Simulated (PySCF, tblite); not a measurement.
**C₅H₉AlF₂Si: geometry, infrared bands and NMR shifts**

Wanted: the infrared bands and NMR shifts of C₅H₉AlF₂Si (`[F][Al]([F])[CH2][SiH]1CC=CC1`), by calculation.

Computed with tblite 0.8.0 and PySCF 2.14.0, with density-fitted response routines of our own, on a single molecule in the gas phase. Atoms count from 0, in the outputs and in this text.

## (1) The molecule as given

18 atoms, charge 0, multiplicity 1; geometry from: force field or distance geometry start.

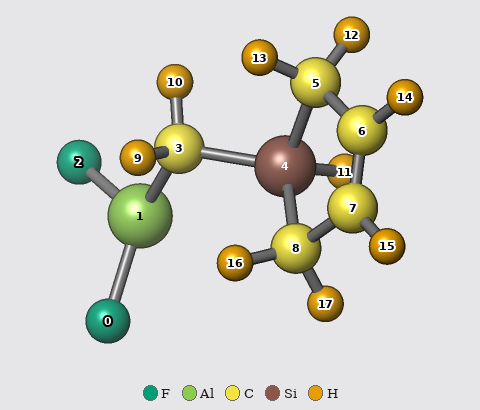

As it starts; fluorine teal, aluminium green, carbon yellow, silicon brown, hydrogen amber, atoms numbered.

## (2) Geometry optimisation with GFN2-xTB

What the job is given:

```
{"job": {"kind": "relax", "xc": "GFN2-xTB", "basis": "xTB"}, "charge": 0, "multiplicity": 1}
F      3.629000     2.003600     0.329400
Al     3.265300     0.252500     0.011600
F      4.729300    -0.836800     0.255700
C      1.523500    -0.536500     0.470100
Si     0.164200    -0.203100    -0.713700
C     -1.277900    -1.315400    -0.273200
C     -2.388900    -0.369000    -0.469600
C     -2.150900     0.888400    -0.495700
C     -0.769900     1.369700    -0.342500
H      1.216300    -0.183700     1.490100
H      1.631100    -1.655200     0.526700
H      0.497600    -0.372300    -2.122800
H     -1.333300    -2.202200    -0.918900
H     -1.203000    -1.585400     0.799900
H     -3.436300    -0.778200    -0.579500
H     -2.986500     1.638900    -0.635200
H     -0.539600     1.734300     0.693300
H     -0.578800     2.156800    -1.096500
```

The run is started by

```
> OMP_NUM_THREADS=1 python probes_run.py task.json out
```

One launch serves the whole session: the jobs run in the order shown.

Standard output:

```text
step      E/eV     max force
  0    -752.08481    4.001
  1    -752.57451    3.074
  2    -752.90877    1.314
  3    -753.05384    1.450
  4    -753.11243    1.093
  5    -753.17767    0.749
  6    -753.19558    0.600
  7    -753.21881    0.309
  8    -753.22635    0.298
  9    -753.23618    0.232
 10    -753.24078    0.244
 11    -753.24726    0.191
 12    -753.25311    0.190
 13    -753.25878    0.151
 14    -753.26271    0.157
 15    -753.26558    0.143
 16    -753.26826    0.151
 17    -753.27125    0.138
 18    -753.27458    0.147
 19    -753.27830    0.178
 20    -753.28187    0.151
 21    -753.28469    0.129
 22    -753.28656    0.103
 23    -753.28792    0.094
 24    -753.28950    0.090
 25    -753.29175    0.131
 26    -753.29461    0.144
 27    -753.29736    0.100
 28    -753.29916    0.112
 29    -753.30031    0.102
 30    -753.30169    0.093
 31    -753.30369    0.123
 32    -753.30582    0.109
 33    -753.30729    0.077
 34    -753.30818    0.061
 35    -753.30895    0.067
 36    -753.30980    0.073
 37    -753.31059    0.070
 38    -753.31124    0.068
 39    -753.31187    0.067
 40    -753.31269    0.089
 41    -753.31374    0.099
 42    -753.31482    0.073
 43    -753.31586    0.079
 44    -753.31713    0.112
 45    -753.31898    0.130
 46    -753.32147    0.127
 47    -753.32412    0.113
 48    -753.32618    0.096
 49    -753.32773    0.098
 50    -753.32947    0.115
 51    -753.33132    0.137
 52    -753.33340    0.122
 53    -753.33495    0.100
 54    -753.33658    0.105
 55    -753.33759    0.101
 56    -753.33877    0.061
 57    -753.33948    0.060
 58    -753.34013    0.060
 59    -753.34082    0.099
 60    -753.34162    0.062
 61    -753.34235    0.045
 62    -753.34289    0.051
 63    -753.34323    0.047
 64    -753.34367    0.049
 65    -753.34407    0.046
 66    -753.34450    0.057
 67    -753.34497    0.061
 68    -753.34558    0.074
 69    -753.34636    0.082
 70    -753.34730    0.069
 71    -753.34829    0.063
 72    -753.34912    0.066
 73    -753.34966    0.065
 74    -753.35010    0.062
 75    -753.35068    0.062
 76    -753.35211    0.098
 77    -753.35347    0.084
 78    -753.35495    0.076
 79    -753.35573    0.061
 80    -753.35645    0.074
 81    -753.35736    0.114
 82    -753.35853    0.083
 83    -753.36033    0.103
 84    -753.36141    0.099
 85    -753.36304    0.109
 86    -753.36482    0.098
 87    -753.36656    0.112
 88    -753.36784    0.128
 89    -753.36924    0.133
 90    -753.37120    0.116
 91    -753.37524    0.121
 92    -753.37682    0.138
 93    -753.37810    0.063
 94    -753.37876    0.112
 95    -753.37934    0.080
 96    -753.38052    0.066
 97    -753.38255    0.105
 98    -753.38537    0.107
 99    -753.38793    0.110
100    -753.38682    0.311
101    -753.39055    0.094
102    -753.39145    0.091
103    -753.39397    0.139
104    -753.39577    0.132
105    -753.39809    0.076
106    -753.39899    0.083
107    -753.40005    0.084
108    -753.40152    0.098
109    -753.40206    0.099
110    -753.40279    0.112
111    -753.40337    0.084
112    -753.40410    0.054
113    -753.40445    0.053
114    -753.40542    0.068
115    -753.40651    0.080
116    -753.40772    0.088
117    -753.40834    0.109
118    -753.40921    0.081
119    -753.40973    0.075
120    -753.41028    0.066
121    -753.41104    0.066
122    -753.41254    0.073
123    -753.41435    0.112
124    -753.41591    0.088
125    -753.41491    0.337
126    -753.41786    0.069
127    -753.41891    0.070
128    -753.42346    0.166
129    -753.42667    0.341
130    -753.43337    0.188
131    -753.43909    0.209
132    -753.44692    0.203
133    -753.45467    0.263
134    -753.45780    0.169
135    -753.46080    0.111
136    -753.46327    0.083
137    -753.46462    0.072
138    -753.46542    0.055
139    -753.46592    0.047
140    -753.46614    0.038
141    -753.46637    0.031
142    -753.46665    0.048
143    -753.46695    0.044
144    -753.46745    0.047
145    -753.46790    0.051
146    -753.46829    0.040
147    -753.46849    0.042
148    -753.46863    0.042
149    -753.46875    0.030
150    -753.46889    0.022
151    -753.46898    0.023
152    -753.46908    0.024
153    -753.46920    0.022
154    -753.46934    0.021
155    -753.46947    0.019
156    -753.46957    0.025
157    -753.46964    0.022
158    -753.46971    0.017
159    -753.46980    0.021
160    -753.46990    0.024
161    -753.47003    0.023
162    -753.47014    0.019
163    -753.47022    0.016
164    -753.47028    0.016
165    -753.47033    0.016
166    -753.47036    0.015
167    -753.47039    0.016
168    -753.47041    0.017
169    -753.47045    0.017
170    -753.47049    0.017
171    -753.47054    0.018
172    -753.47059    0.017
173    -753.47066    0.016
174    -753.47074    0.020
175    -753.47083    0.021
176    -753.47091    0.022
177    -753.47097    0.022
178    -753.47103    0.019
179    -753.47112    0.021
180    -753.47123    0.025
181    -753.47134    0.022
182    -753.47142    0.019
183    -753.47146    0.015
184    -753.47149    0.020
185    -753.47151    0.009
```

The steps of the relaxation: (not every step is listed)

```
step  energy from step 0 (eV)  largest force (eV/Å)
   0                   0.0000                4.0005
   1                  -0.4897                3.0744
   2                  -0.8240                1.3142
   3                  -0.9690                1.4500
   4                  -1.0276                1.0929
   5                  -1.0929                0.7488
   6                  -1.1108                0.6000
   7                  -1.1340                0.3095
   8                  -1.1415                0.2975
  25                  -1.2069                0.1310
  42                  -1.2300                0.0726
  59                  -1.2560                0.0988
  76                  -1.2673                0.0978
  93                  -1.2933                0.0627
 110                  -1.3180                0.1119
 127                  -1.3341                0.0704
 144                  -1.3826                0.0474
 161                  -1.3852                0.0226
 178                  -1.3862                0.0189
 180                  -1.3864                0.0245
 181                  -1.3865                0.0218
 182                  -1.3866                0.0189
 183                  -1.3867                0.0149
 184                  -1.3867                0.0204
 185                  -1.3867                0.0095
```

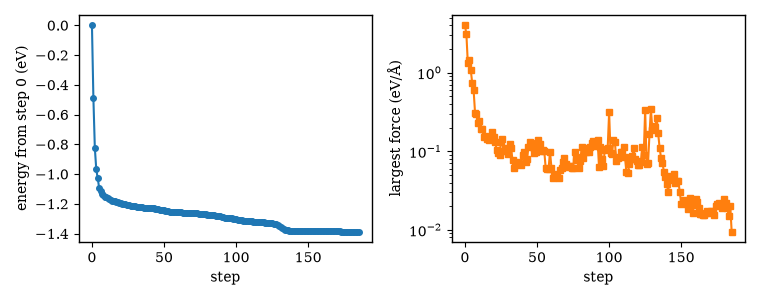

Energy and largest force along the relaxation.

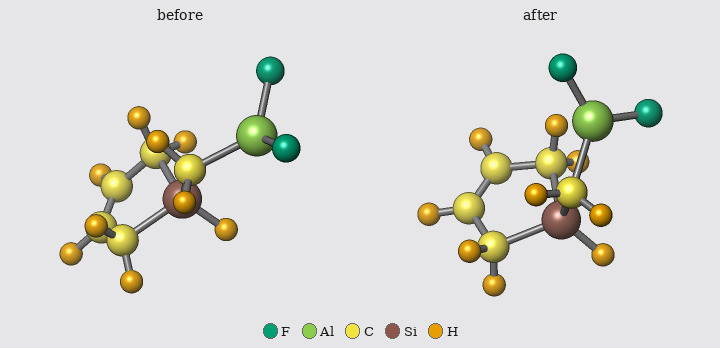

The geometry before (left) and after (right).

Close pairs (by a distance rule), those that changed most:

```
  bond  before (Å)  after (Å)  change (Å)
Al1–F2       1.841      1.651      -0.190
F0–Al1       1.816      1.652      -0.165
C3–Si4       1.833      1.908      +0.075
C7–H15       1.132      1.081      -0.051
C6–H14       1.130      1.080      -0.049
Si4–C8       1.867      1.912      +0.046
 C6–C7       1.280      1.323      +0.043
C3–H10       1.125      1.088      -0.037
```

The final coordinates are the input of the step that follows.

## (3) Harmonic vibrations with GFN2-xTB

What the job is given:

```
{"job": {"kind": "ir", "xc": "GFN2-xTB", "basis": "xTB"}, "charge": 0, "multiplicity": 1}
F      3.006594     1.604143    -0.676211
Al     2.363228     0.746332     0.580059
F      2.470679     1.434707     2.076489
C      1.694317    -1.074739     0.205842
Si     0.242627    -0.661753    -0.961895
C     -1.453149    -1.319156    -0.375106
C     -2.196764    -0.090727     0.052252
C     -1.630662     1.095575    -0.097316
C     -0.262197     1.162558    -0.688659
H      1.356277    -1.610506     1.091494
H      2.404115    -1.717989    -0.309934
H      0.526313    -0.957986    -2.373291
H     -2.003705    -1.821600    -1.170489
H     -1.403220    -2.027578     0.452743
H     -3.185600    -0.210208     0.470880
H     -2.121278     2.013159     0.194468
H      0.436776     1.648600     0.034239
H     -0.253110     1.793484    -1.576260
```

Standard output:

```text
mode    cm-1     km/mol
  1      23.2      0.62
  2      45.3      0.13
  3      71.2      0.72
  4      93.9      1.19
  5     121.0      1.84
  6     153.6     19.42
  7     183.4     37.57
  8     199.0     31.85
  9     247.5     22.20
 10     354.3      0.62
 11     412.8      9.78
 12     545.1     33.13
 13     559.7     14.41
 14     584.8     55.87
 15     620.6    108.93
 16     642.2     23.47
 17     662.2     25.89
 18     693.1     77.19
 19     732.4     22.69
 20     762.1    150.58
 21     772.3     84.38
 22     799.3     65.83
 23     823.8     58.84
 24     830.0    199.63
 25     902.8      0.08
 26     911.1      6.90
 27     986.8      3.72
 28     994.9    105.97
 29    1026.4      8.40
 30    1070.6      0.16
 31    1100.7      8.75
 32    1129.6     17.03
 33    1220.6      4.04
 34    1242.8     19.18
 35    1316.0      9.42
 36    1402.4      2.68
 37    1411.2      3.39
 38    1459.4      8.38
 39    1707.3     16.26
 40    2220.1    358.00
 41    2646.2    296.11
 42    2966.1     30.37
 43    2976.7     12.13
 44    2987.0     20.49
 45    2988.4     11.56
 46    2991.3     23.18
 47    3061.9     20.04
 48    3077.8     87.48
```

Which atoms move in the most intense modes:

```
cm⁻¹  km/mol                                atoms
 621   108.9                             H11 56 %
 762   150.6  Al1 35 %, F0 16 %, C3 14 %, F2 11 %
 772    84.4                    Si4 23 %, C3 16 %
 830   199.6           Al1 45 %, F2 23 %, F0 18 %
 995   106.0           H9 38 %, H10 33 %, C3 24 %
2220   358.0                             H11 97 %
2646   296.1                             H16 93 %
3078    87.5                   H14 53 %, H15 39 %
```

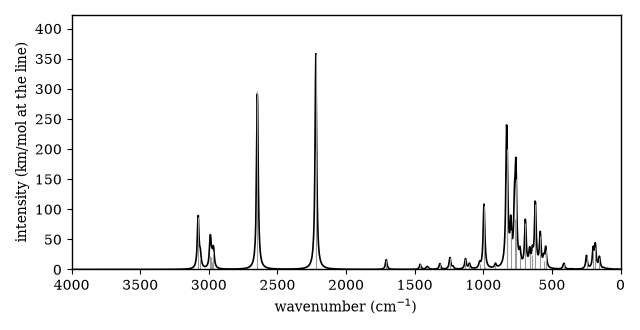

The infrared spectrum from these modes, unscaled. Lines are broadened to a width of 14 cm⁻¹ (Lorentzian).

## (4) Shielding tensors: PBE0/pcSseg-1

Same as in step 3 but for these lines:

```diff
@@ -1,2 +1,2 @@
-{"job": {"kind": "ir", "xc": "GFN2-xTB", "basis": "xTB"}, "charge": 0, "multiplicity": 1}
+{"job": {"kind": "nmr", "xc": "PBE0", "basis": "pcSseg-1"}, "charge": 0, "multiplicity": 1}
 F      3.006594     1.604143    -0.676211
```

With the program's defaults for keys left out, this is: GIAO PBE0/pcSseg-1 NMR shielding, non-relativistic, gas phase.

Standard output:

```text
coarse grid: 16432 points
cycle   1  E = -926.7691705154  dE =  8.666e-01  |g| = 9.347e-01  |ddm| = 3.943e+00
cycle   2  E = -926.6138830036  dE =  1.553e-01  |g| = 1.396e+00  |ddm| = 1.634e+00
cycle   3  E = -926.9295758755  dE = -3.157e-01  |g| = 1.044e-01  |ddm| = 9.990e-01
cycle   4  E = -926.9316472576  dE = -2.071e-03  |g| = 4.057e-02  |ddm| = 1.103e-01
cycle   5  E = -926.9320221446  dE = -3.749e-04  |g| = 7.232e-03  |ddm| = 3.713e-02
cycle   6  E = -926.9320323418  dE = -1.020e-05  |g| = 3.284e-03  |ddm| = 9.384e-03
cycle   7  E = -926.9320349562  dE = -2.614e-06  |g| = 8.060e-04  |ddm| = 3.329e-03
final grid: 151416 points
cycle   8  E = -926.9964566076  dE = -4.872e-05  |g| = 8.060e-03  |ddm| = 2.849e-02
cycle   9  E = -926.9964466483  dE =  9.959e-06  |g| = 1.024e-02  |ddm| = 1.592e-02
cycle  10  E = -926.9964737450  dE = -2.710e-05  |g| = 8.967e-04  |ddm| = 8.999e-03
cycle  11  E = -926.9964738756  dE = -1.306e-07  |g| = 4.067e-04  |ddm| = 9.678e-04
cycle  12  E = -926.9964739130  dE = -3.741e-08  |g| = 7.774e-05  |ddm| = 3.629e-04
cycle  13  E = -926.9964739140  dE = -1.001e-09  |g| = 4.123e-05  |ddm| = 8.817e-05
cycle  14  E = -926.9964739143  dE = -3.283e-10  |g| = 4.325e-06  |ddm| = 3.346e-05
converged SCF energy = -926.9964739143

GIAO shielding tensors (ppm)
atom      isotropic    diamagn.    paramagn.     s11        s22        s33       span
  0 F      334.486     467.681    -133.195    275.860    299.458    428.140    152.279
  1 Al     460.626     793.625    -332.999    391.344    446.818    543.716    152.371
  2 F      333.890     469.636    -135.746    260.178    300.350    441.142    180.965
  3 C      193.620     259.033     -65.413    178.340    197.973    204.546     26.206
  4 Si     361.882     881.891    -520.009    324.947    371.312    389.387     64.441
  5 C      163.854     254.941     -91.087    151.416    157.159    182.987     31.571
  6 C       43.931     256.218    -212.287    -64.093     56.398    139.488    203.581
  7 C       52.353     255.741    -203.387    -55.531     72.425    140.166    195.697
  8 C      147.060     258.579    -111.519    121.405    148.647    171.128     49.722
  9 H       31.616      32.436      -0.820     26.416     29.191     39.239     12.822
 10 H       31.337      29.453       1.884     26.374     27.729     39.908     13.534
 11 H       26.858      29.808      -2.950     23.708     24.348     32.518      8.810
 12 H       29.783      30.051      -0.268     25.291     27.088     36.969     11.678
 13 H       30.117      31.942      -1.825     25.924     28.355     36.071     10.147
 14 H       25.440      30.776      -5.336     23.030     26.207     27.084      4.054
 15 H       25.635      31.188      -5.553     22.918     26.600     27.385      4.467
 16 H       31.431      35.518      -4.087     26.970     30.018     37.303     10.333
 17 H       28.696      31.494      -2.798     24.879     26.890     34.319      9.440
```

Run time: 53 s. Hardware: 1 thread of Arm Neoverse V1, shared host; peak memory 0.95 GiB.

The references, computed at this level on geometries of the same kind, shield at (ppm): 1H TMS 31.72, 13C TMS 186.9, 29Si TMS 349.2, 19F CFCl3 170.9, 27Al AlH4- 490.0. Their shielding less the atom's gives the shift. The references are single molecules in the gas phase, so shifts against H2O, NH3, PH3, H3PO4 or CFCl3 are not on the usual liquid scales and can be off by tens of ppm. Shifts against hydride references such as AlH4− lie on their own scale. Atoms listed in one row are averaged.

```
   atoms                                                environment  σ (ppm)  δ (ppm)
  C6, C7                                                  alkene CH     48.1    138.8
  C5, C8                               allylic sp3 CH2 bonded to Si    155.5     31.5
      C3                                sp3 CH2 bonded to Al and Si    193.6     -6.7
H14, H15                                   hydrogen on an alkene CH    25.54     6.18
     H11  hydrogen on a silicon bonded to 3 C, in a 5-membered ring    26.86     4.86
H12, H17                hydrogen on an allylic sp3 CH2 bonded to Si    29.24     2.48
H13, H16                hydrogen on an allylic sp3 CH2 bonded to Si    30.77     0.94
 H9, H10                 hydrogen on an sp3 CH2 bonded to Al and Si    31.48     0.24
  F0, F2                                      fluorine bonded to Al    334.2   -163.2
     Al1                                 aluminium bonded to C, 2 F    460.6     29.3
     Si4             silicon bonded to 3 C, H, in a 5-membered ring    361.9    -12.7
```

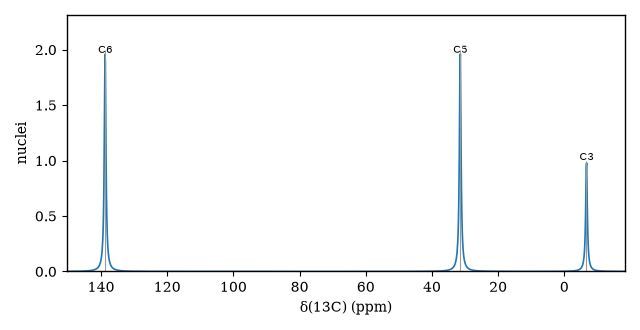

13C lines at the computed shifts, without couplings. Lines are broadened to a width of 0.58 ppm (Lorentzian).

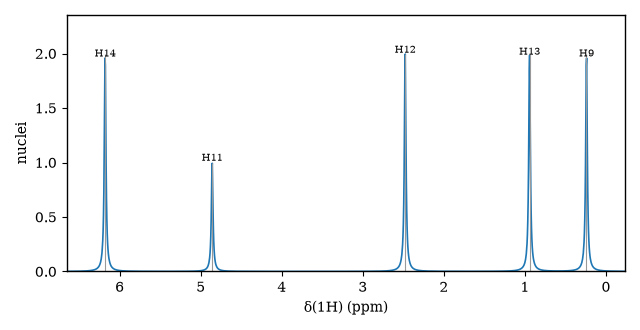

1H lines at the computed shifts, without couplings. Lines are broadened to a width of 0.02 ppm (Lorentzian).

The run also stored atomic charges by several schemes (e):

```
 atoms  Mulliken    IAO  Hirshfeld  ESP fit
F0, F2     -0.50  -0.57      -0.30    -0.51
   Al1      1.31   1.39       0.65     1.33
    C3     -0.91  -0.92      -0.30    -1.19
   Si4      0.90   0.90       0.38     0.57
C5, C8     -0.54  -0.54      -0.15    -0.09
C6, C7     -0.15  -0.15      -0.05    -0.22
```

IAO charges:

F0 -0.57; Al1 1.39; F2 -0.56; C3 -0.92; Si4 0.90; C5 -0.55; C6 -0.14; C7 -0.16; C8 -0.52; H9 0.17; H10 0.18; H11 -0.12; H12 0.16; H13 0.15; H14 0.15; H15 0.15; H16 0.11; H17 0.17

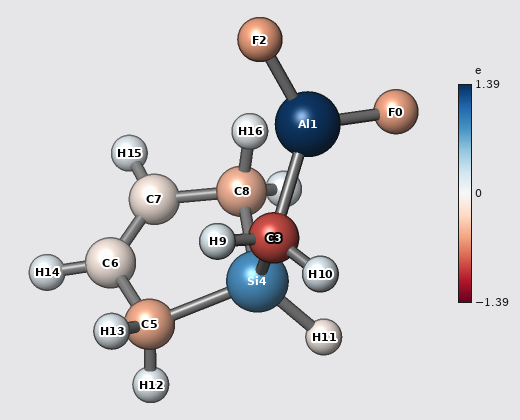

IAO charges, as colours on the atoms.

Mayer bond orders: F0–Al1 0.83, Al1–F2 0.87, Al1–C3 0.86, C3–Si4 0.93, Si4–C5 0.89, C5–C6 1.05, C6–C7 1.91, C7–C8 1.04, C8–Si4 0.86.

Ring of atoms Si4, C5, C6, C7, C8: NICS(0) -1.9, NICS(1) -3.0, NICS(1)zz -2.1 ppm (means of both faces).

## (5) What came out

```
                                                                 quantity                             value
                                strongest single infrared mode (GFN2-xTB)             2220 cm⁻¹, 358 km/mol
                                             zero-point energy (GFN2-xTB)                     78.2 kcal/mol
  13C shifts against TMS (PBE0/pcSseg-1, means over atoms taken as alike)             138.8, 31.5, -6.7 ppm
   1H shifts against TMS (PBE0/pcSseg-1, means over atoms taken as alike)  6.18, 4.86, 2.48, 0.94, 0.24 ppm
19F shifts against CFCl3 (PBE0/pcSseg-1, means over atoms taken as alike)                        -163.2 ppm
                                27Al shifts against AlH4- (PBE0/pcSseg-1)                          29.3 ppm
                                  29Si shifts against TMS (PBE0/pcSseg-1)                         -12.7 ppm
```

What this shows: The optimisation took 185 steps and gained 1.387 eV; among the close pairs (by a distance rule), Al1–F2 changed most, from 1.841 to 1.651 Å. No mode is imaginary among the 48: a minimum at this level. The strongest single mode, at 2220 cm⁻¹, moves mainly H11. Unscaled tight-binding wavenumbers are off by several per cent, some by more. Its intensities can rank the bands wrongly. The most deshielded carbon is C6, C7 (mean) (alkene CH), at 138.8 ppm: as expected for a trigonal carbon in a double bond. H14, H15 (mean) (hydrogen on an alkene CH) lies farthest downfield among hydrogen, at 6.18 ppm; a vinylic proton, deshielded by the sp2 carbon and the C=C anisotropy. At PBE0/pcSseg-1: Shielding is most anisotropic at C6, C7 (span 200 ppm, paramagnetic term -208 ppm).
